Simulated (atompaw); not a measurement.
Ce: pseudopotential generation

Cerium (Ce, Z = 58), core [Kr] 4d10 4f1, reference valence 5s2 5p6 5d1 6s1 6p1, valence charge 11. Level asked for: PAW (atompaw) potential, PBE, scalar-relativistic, made with atompaw 4.2.0.5.

**Input**
```
Ce 58
GGA-PBE scalarrelativistic loggrid 2001 logderivrange -5 5 251
6 6 5 4 0 0
6 0 1
6 1 1
5 2 1
4 3 1
0 0 0
c
c
c
c
v
v
c
c
c
v
v
c
c
v
c
2
3.00 2.85 2.10 2.85
n
n
y
3.6
n
custom rrkj vanderbiltortho besselshape
3 -0.5 vpsmatchnc
2.50
2.20
1.95
3.00
3.00
3.00
```

The lines that ask for output files, and the closing END, are left off the end of the input.

Hardware: 1 CPU thread, shared host.

Command:
```bash
atompaw < Ce.input > Ce.log
```

**Output**
```
 Completed calculations for Ce (AE)

 Exchange-correlation type: GGA, Perdew-Burke-Ernzerhof

 Radial integration grid is logarithmic
 r0 =   1.1590330E-04 h =   6.7223912E-03   n =      2001 rmax =   8.0000000E+01

 Scalar relativistic calculation

 AEatom converged in  36 iterations
   nz     =  58.00
   delta  =       5.193115829671E-15

 All Electron Orbital energies:
  n  l      occupancy      energy
  1  0      2.0000000E+00 -2.9599665E+03
  2  0      2.0000000E+00 -4.7400206E+02
  3  0      2.0000000E+00 -1.0213474E+02
  4  0      2.0000000E+00 -2.0733413E+01
  5  0      2.0000000E+00 -3.0668696E+00
  6  0      1.0000000E+00 -3.2101929E-01
  2  1      6.0000000E+00 -4.2450791E+02
  3  1      6.0000000E+00 -8.6396170E+01
  4  1      6.0000000E+00 -1.5596365E+01
  5  1      6.0000000E+00 -1.7893642E+00
  6  1      1.0000000E+00 -1.3708933E-01
  3  2      1.0000000E+01 -6.4047432E+01
  4  2      1.0000000E+01 -8.2040966E+00
  5  2      1.0000000E+00 -2.9074543E-01
  4  3      1.0000000E+00 -4.7841382E-01

 Total energy
   Total                    :   -17720.73298686553244

 ---
 Completed calculations for Ce (SC)

 Exchange-correlation type: GGA, Perdew-Burke-Ernzerhof

 Radial integration grid is logarithmic
 r0 =   1.1590330E-04 h =   6.7223912E-03   n =      2001 rmax =   8.0000000E+01

 Scalar relativistic calculation

 SCatom converged in   3 iterations
   nz     =  58.00
   delta  =       7.674604434033E-17

 Valence Electron Orbital energies:
  n  l      occupancy      energy
   5  0      2.0000000E+00 -3.0668696E+00
   6  0      1.0000000E+00 -3.2101929E-01
   5  1      6.0000000E+00 -1.7893642E+00
   6  1      1.0000000E+00 -1.3708933E-01
   5  2      1.0000000E+00 -2.9074543E-01

 Total energy
   Total                    :   -17720.73298684374822
   Valence                  :     -471.20509183927646

 PAW parameters:
       lmax =            2
         rc =    3.0085632617919149
        irc =         1513
   rc_shape =    2.8510330002164754
    rc_vloc =    2.1067772687205513
    rc_core =    2.8510330002164754
   Vloc: VPS match (norm-conservation) with l= 3;e=  -5.0000E-01
   Projector type: RRKJ pseudization + Vanderbilt ortho.
   Bessel compensation charge shape zeroed at   2.8510E+00

 Number of basis functions     6
 No.   n  nodes  l      Energy         Cp coeff         Occ
  1    5    4    0   -0.3066870E+01 -0.1573003E+02  0.2000000E+01
  2    6    5    0   -0.3210193E+00 -0.6810756E+02  0.1000000E+01
  3    5    3    1   -0.1789364E+01 -0.2448878E+01  0.6000000E+01
  4    6    4    1   -0.1370893E+00 -0.5352524E+01  0.1000000E+01
  5    5    2    2   -0.2907454E+00  0.1811796E+01  0.1000000E+01
  6  999    3    2    0.3600000E+01  0.3898309E+00  0.0000000E+00

 Eigenvalues of overlap operator (in the basis of projectors):
    1       -6.66767920E+03
    2       -8.64222730E+00
    3        1.05208201E-01
    4        1.48612431E+00
    5        1.09047167E+01
    6        2.09929513E+02

The overlap operator has at least one negative eigenvalue!
It might be not positive definite...
Program is stopping.
This probably means that your projectors are too similar
or that your PAW basis is incomplete.
Advice: try to change your input parameters (f.i. : reference energies).
```

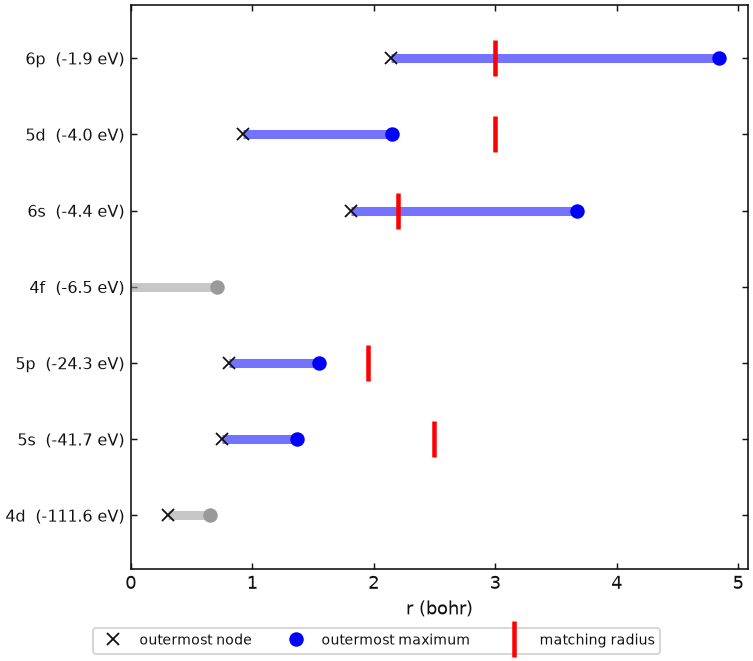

*Outer shells of the all-electron reference atom: each bar runs from the outermost node (or the nucleus) to the outermost maximum of u(r); the tick is the radius chosen for the pseudo-wave. Shells without a tick have no pseudo-wave of their own. Levels, nodes and maxima are from ld1.x, scalar-relativistic.*

- Radii against the shells: 5s: 2.50 bohr, outside the maximum; 5p: 1.95 bohr, outside the maximum; 6s: 2.20 bohr, between node and maximum; 5d: 3.00 bohr, outside the maximum; 6p: 3.00 bohr, between node and maximum.

**What the run reported**

- outcome: ended with an error
- wall time: 7.5 s

**Diagnosis**

The generator stopped with the message “atompaw: The overlap operator has at least one negative eigenvalue!”. In words: the overlap operator built from these waves and projectors is not positive definite. The open f shell is frozen into the core, so the potential fits one valence alone and carries no f magnetism.
